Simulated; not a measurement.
CH$_{7}$ClOSi: geometry relaxation (part 5 of 5)

Continued. System: CH$_{7}$ClOSi. Method: RKS PBE0-D4/def2-TZVP. The geometry is a transition state displaced along its imaginary mode. The reaction was set up to form Si1–Cl7 and O2–H6 and to break Si1–O2 and H6–Cl7 (atoms counted from 1 in the order of the input); sticks are drawn by distance alone.

Geometry of the input (Å):
```
Si -0.3105  0.3043  -0.4600
O  1.1893  0.6074  0.3585
H  -0.1725  -0.3817  -1.7798
H  -1.2860  1.3960  -0.2677
C  -0.8599  -1.0800  0.6968
H  1.6369  1.2791  -0.3041
Cl 1.0353  2.1321  -1.7503
H  1.7298  -0.1180  0.7341
H  -0.9159  -0.7628  1.7413
H  -0.1922  -1.9475  0.6302
H  -1.8541  -1.4286  0.4010
```

## Trajectory as extended XYZ, continued
```
11
Properties=species:S:1:pos:R:3:forces:R:3 step=90 energy=-23591.31538
Si   -0.4421   -0.5556   -0.8146    0.0020   0.0011   0.0031
O     0.9398    0.3613   -1.0021   -0.0042  -0.0006  -0.0003
H    -0.1709   -1.9486   -1.2640   -0.0004   0.0008   0.0001
H    -1.5240    0.0023   -1.6716    0.0005  -0.0006   0.0008
C    -0.8736   -0.4792    0.9832    0.0011   0.0024   0.0092
H     1.6192    1.4115    0.2949    0.0056   0.0093   0.0123
Cl    2.0391    2.1503    1.2838   -0.0069  -0.0119  -0.0158
H     1.3079    0.4537   -1.8822    0.0045   0.0026   0.0001
H    -1.0553    0.5511    1.2976    0.0015  -0.0108  -0.0028
H    -0.0637   -0.8831    1.5953   -0.0098   0.0039  -0.0061
H    -1.7764   -1.0634    1.1797    0.0060   0.0039  -0.0005
11
Properties=species:S:1:pos:R:3:forces:R:3 step=91 energy=-23591.31540
Si   -0.4417   -0.5551   -0.8140    0.0009   0.0019  -0.0007
O     0.9438    0.3568   -1.0001   -0.0051  -0.0028  -0.0012
H    -0.1762   -1.9481   -1.2671   -0.0001   0.0018   0.0015
H    -1.5217    0.0091   -1.6693    0.0012  -0.0009   0.0014
C    -0.8726   -0.4812    0.9840    0.0012  -0.0001   0.0039
H     1.6172    1.4133    0.2930   -0.0010  -0.0017  -0.0027
Cl    2.0317    2.1584    1.2786    0.0008   0.0009   0.0016
H     1.3122    0.4498   -1.8800    0.0031   0.0017   0.0006
H    -1.0496    0.5490    1.3010    0.0006  -0.0044  -0.0015
H    -0.0649   -0.8903    1.5950   -0.0044   0.0017  -0.0024
H    -1.7781   -1.0616    1.1791    0.0029   0.0019  -0.0005
11
Properties=species:S:1:pos:R:3:forces:R:3 step=92 energy=-23591.31540
Si   -0.4419   -0.5555   -0.8143    0.0003   0.0018  -0.0009
O     0.9378    0.3647   -1.0026   -0.0046  -0.0032  -0.0023
H    -0.1676   -1.9482   -1.2629    0.0004   0.0014   0.0016
H    -1.5250   -0.0009   -1.6719    0.0010  -0.0002   0.0013
C    -0.8743   -0.4786    0.9832    0.0013  -0.0001   0.0021
H     1.6202    1.4103    0.2946   -0.0009  -0.0015  -0.0027
Cl    2.0424    2.1461    1.2838    0.0006   0.0009   0.0015
H     1.3073    0.4555   -1.8824    0.0026   0.0019   0.0020
H    -1.0581    0.5514    1.2969    0.0003  -0.0025  -0.0011
H    -0.0644   -0.8806    1.5960   -0.0024   0.0007  -0.0010
H    -1.7762   -1.0641    1.1796    0.0014   0.0010  -0.0004
11
Properties=species:S:1:pos:R:3:forces:R:3 step=94 energy=-23591.31541
Si   -0.4423   -0.5559   -0.8146    0.0010   0.0007  -0.0007
O     0.9264    0.3796   -1.0070   -0.0034  -0.0028  -0.0019
H    -0.1510   -1.9478   -1.2547    0.0002   0.0011   0.0007
H    -1.5311   -0.0193   -1.6764    0.0009   0.0000   0.0010
C    -0.8776   -0.4741    0.9820    0.0003   0.0001   0.0007
H     1.6253    1.4047    0.2963    0.0013   0.0022   0.0031
Cl    2.0623    2.1234    1.2920   -0.0016  -0.0026  -0.0036
H     1.2991    0.4665   -1.8857    0.0013   0.0013   0.0017
H    -1.0734    0.5554    1.2897    0.0002  -0.0011  -0.0003
H    -0.0643   -0.8637    1.5981   -0.0009   0.0005  -0.0006
H    -1.7733   -1.0685    1.1802    0.0006   0.0006   0.0000
11
Properties=species:S:1:pos:R:3:forces:R:3 step=95 energy=-23591.31542
Si   -0.4424   -0.5560   -0.8146    0.0009   0.0009   0.0004
O     0.9240    0.3826   -1.0076   -0.0021  -0.0019  -0.0010
H    -0.1474   -1.9476   -1.2530   -0.0002   0.0004  -0.0002
H    -1.5323   -0.0226   -1.6770    0.0005  -0.0003  -0.0001
C    -0.8783   -0.4733    0.9818   -0.0002   0.0001   0.0010
H     1.6259    1.4033    0.2964    0.0006   0.0010   0.0013
Cl    2.0661    2.1189    1.2928   -0.0004  -0.0007  -0.0009
H     1.2980    0.4689   -1.8858    0.0006   0.0005   0.0003
H    -1.0762    0.5561    1.2884    0.0003  -0.0010  -0.0002
H    -0.0645   -0.8608    1.5985   -0.0009   0.0005  -0.0006
H    -1.7729   -1.0692    1.1802    0.0009   0.0005   0.0000
```

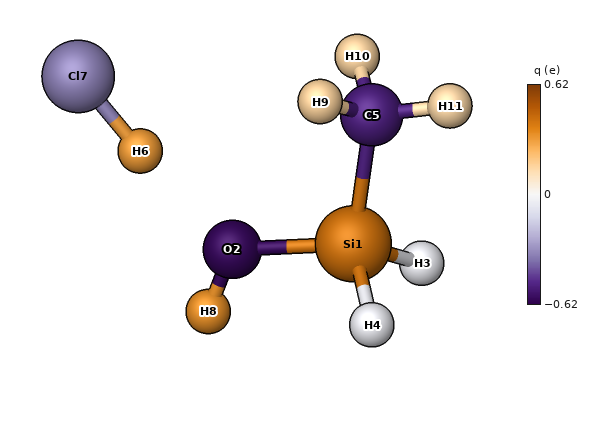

Figure 1. Mulliken charges, as the colour of each atom (ball-and-stick view, seen at a tilt; atoms are numbered from 1 in the order of the input). By element: Si +0.41, O −0.59, H −0.04 to +0.34, C −0.51 and Cl −0.34 e.

Timing: the PBE0-D4/def2-TZVP run behind this (11 atoms in its input) took 4.2 min of wall time on 4 threads of Arm Neoverse V1. Launch command: `dft run in.yaml --threads 4 --pin off --events-out ev --progress --plain --max-ram 9574MiB`. The host was shared with other jobs. The program was a development build.
